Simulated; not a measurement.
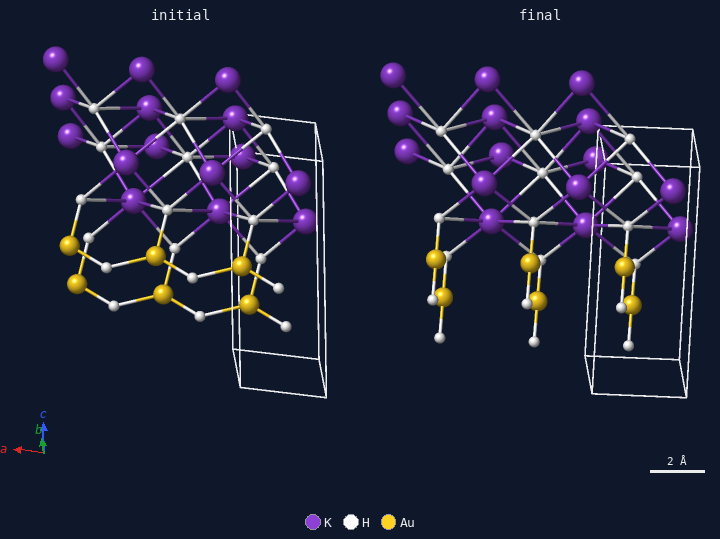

The structure of a crystal of K$_{2}$H$_{3}$Au (built on the Er2CuSi3-44 type type) before (left) and after (right) a relaxation, at one scale.

A ball-and-stick model of the cell of the calculation, reduced to other axes, repeated 3 × 2 × 1 with one cell outlined, seen from a free direction. Lengths and directions refer to the drawn axes.

Case: shaken.

Computed with an electronic-structure code, DFT, PBEsol, plane waves, PAW. (plane-wave cutoff 420 eV; k-point mesh 8 × 8 × 8; occupations fermi dirac; smearing width 0.05 eV; no spin polarisation; cell and atoms relaxed; force threshold 0.01 eV/Å; at most 120 steps)

Summarise the run.

Answer. The energy falls by 164 meV per atom in 14 accepted moves (16 points after the start). The largest force component goes from 1.3 to 0.0052 eV/Å. Pressure: 1.53 GPa at the start and −0.01 GPa at the end. At 2 points the geometry stayed and the basis and grid were re-selected for the new cell (energy shift of 1.1 meV per atom at most each time). The atom that moves furthest relative to the cell is the Au atom (0.94 Å in a general direction near −a). By element the largest moves are Au 0.94 Å, H 0.93 Å, K 0.68 Å. The volume changes by +5.0 %, with a 3.250 → 3.530 Å (+8.6 %), b 3.764 → 3.695 Å (−1.8 %), c 8.947 → 8.719 Å (−2.6 %), α 78.2° → 77.8°, β 81.2° → 90.0°, γ 89.8° → 90.0°. Some distances before and after: Au–H 1.888 → 3.892 Å, H–K 3.472 → 2.774 Å, H–K 3.398 → 2.774 Å, H–K 2.521 → 2.920 Å. New near contacts form, among them: H–K (3.40 → 2.77 Å), H–K (3.47 → 2.77 Å). Near contacts open, among them: Au–H (1.89 → 3.89 Å). Bond angles that change, for instance: H–Au–H 108.5° → 180.0°, K–H–Au 125.8° → 105.8°, K–H–K 127.0° → 139.6°. The space group (tolerance 0.01 Å) goes from P1 (No. 1) to Amm2 (No. 38).

Time and hardware: the PBEsol relaxation behind this (6 atoms in its input) took 7.9 min of wall time on 2 threads of Arm Neoverse V2, with a peak memory of 0.81 GiB. Command: `dft run input.yaml --threads 2 --pin off --max-ram 2211MiB --backend cpu --events-out ev --progress --plain --runs-dir out`. The host was shared, and the program was a development build.
